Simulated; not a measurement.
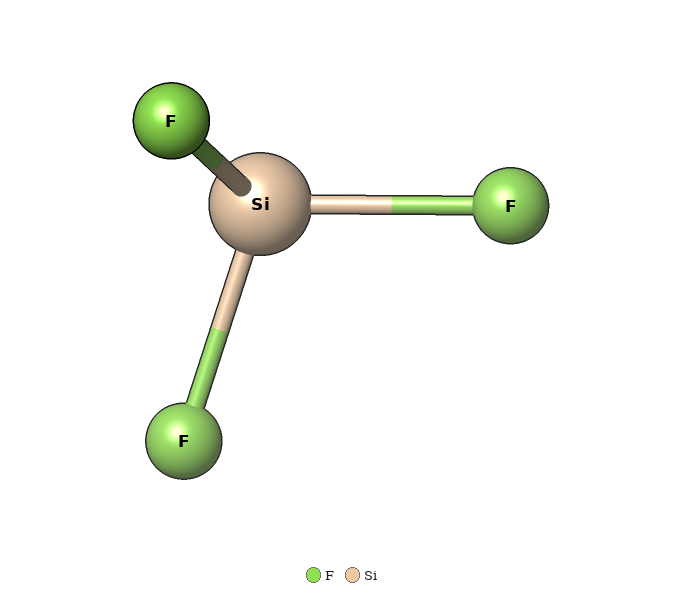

The picture comes from a calculation with the program.

A ball-and-stick model of a molecule. Every bond is drawn as one stick, whatever its order.

Charge 0, doublet.

Q: Which formula does it have?

A: SiF₃, 4 atoms: 1 silicon and 3 fluorine.

Q: What is the point group of this geometry?

A: C3v.

Q: Count the bonded pairs by element.

A: 3 F–Si. Sticks follow a distance rule.

Timing: the run behind this (4 atoms in its input) needed 19 s (wall time) on 2 threads of Arm Neoverse V1. The host was shared, and the program was a development build.
